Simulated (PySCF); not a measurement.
# C$_{6}$H$_{11}$OPSSi: what the fields show

```yaml
atoms:
  - { symbol: C, position_ang: [-2.2968, -1.1897, -0.6144] }
  - { symbol: C, position_ang: [-0.9086, -0.6864, -0.4283] }
  - { symbol: C, position_ang: [0.1749, -1.4660, -0.2696] }
  - { symbol: P, position_ang: [1.6539, -0.4419, -0.1474] }
  - { symbol: S, position_ang: [3.0839, -0.6472, -1.4518] }
  - { symbol: C, position_ang: [2.3214, -0.5956, 1.5982] }
  - { symbol: O, position_ang: [3.4144, 0.2493, 1.7389] }
  - { symbol: C, position_ang: [0.6581, 1.0631, -0.2248] }
  - { symbol: C, position_ang: [-0.6393, 0.7592, -0.4022] }
  - { symbol: Si, position_ang: [-1.9872, 2.0701, -0.5753] }
  - { symbol: H, position_ang: [-2.9388, -0.8182, 0.1833] }
  - { symbol: H, position_ang: [-2.7007, -0.8299, -1.5597] }
  - { symbol: H, position_ang: [-2.3196, -2.2767, -0.6128] }
  - { symbol: H, position_ang: [0.1875, -2.5425, -0.2847] }
  - { symbol: H, position_ang: [2.5874, -1.6535, 1.7600] }
  - { symbol: H, position_ang: [1.5627, -0.2953, 2.3247] }
  - { symbol: H, position_ang: [4.0127, 0.1025, 0.9866] }
  - { symbol: H, position_ang: [1.0784, 2.0535, -0.1951] }
  - { symbol: H, position_ang: [-2.7017, 1.8635, -1.8359] }
  - { symbol: H, position_ang: [-1.3444, 3.3808, -0.5460] }
  - { symbol: H, position_ang: [-2.9070, 1.9180, 0.5557] }
```

Geometry: GFN2-xTB.

Level of theory: PBE0/pcSseg-1, SCF density, gas phase, non-relativistic in PySCF.

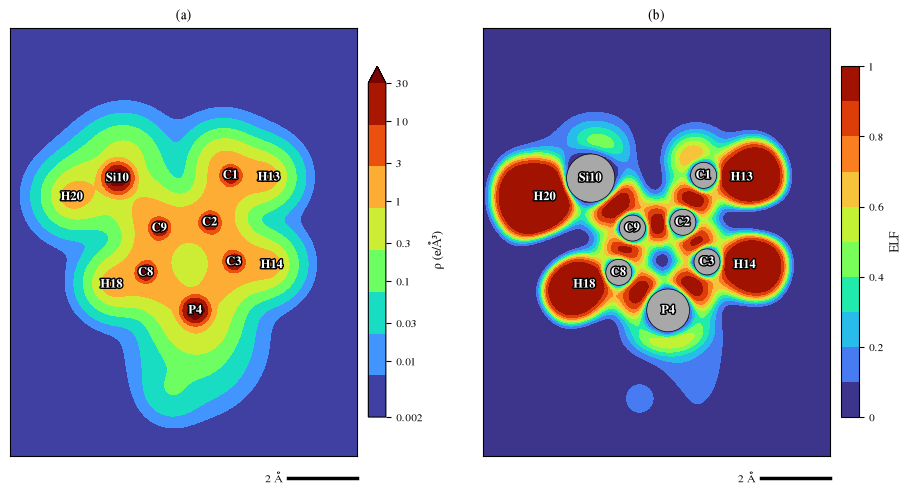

Figure 1. (a) total electron density; (b) electron localisation function on the plane of atoms C2, C9 and Si10. Grey discs cover the atomic cores in the ELF map.

**What do the fields say about this system?**

- Atoms in the plane: C, P, Si and H.
- C–C (1.34 Å): the density is about 2.2 e/Å³ at the midpoint; the ELF peaks at about 0.90 between the atoms (a short, multiple covalent bond).
- C–P (1.80 Å): ρ is about 1.2 e/Å³ halfway; the ELF peaks at about 0.95 between the atoms; localised, covalent bonding.
- C–Si (1.89 Å): ρ at the midpoint is about 0.92 e/Å³; the ELF peaks at about 0.95 between the atoms: a covalent bond.
- C–C (1.47 Å): ρ is about 1.8 e/Å³ halfway; the ELF peaks at about 0.95 between the atoms (a covalent bond).

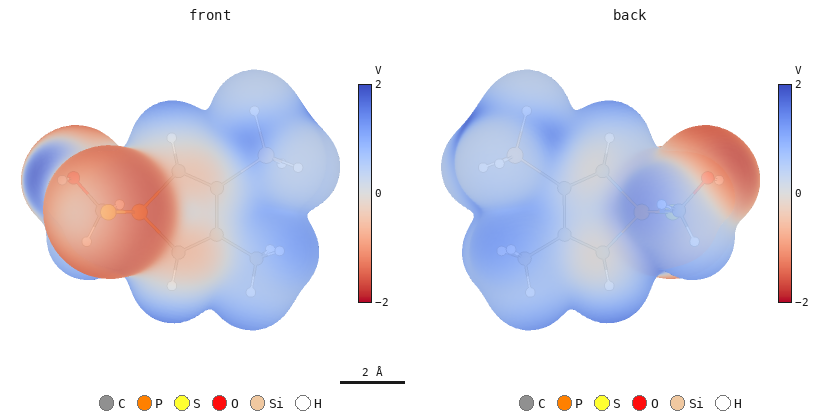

Figure 2. The molecular electrostatic potential painted on the density surface at 0.002 e/bohr³, seen from the front and from behind; red is negative and blue positive.

**Describe the electrostatic potential map.**

The most negative region (about −1.5 V, or −35 kcal/mol for a unit charge) lies over O7, the most positive (about +1.4 V, or +32 kcal/mol for a unit charge) over Si10 and H17. O7 is a likely acceptor of a hydrogen bond.

**How polar is the molecule by this calculation?**

Its dipole moment is 4.69 D.

The PBE0/pcSseg-1 NMR shielding run behind this (21 atoms in its input) took 85 s of wall time on one thread of Arm Neoverse V1, with a peak memory of 1.1 GiB. The host was shared with other jobs.
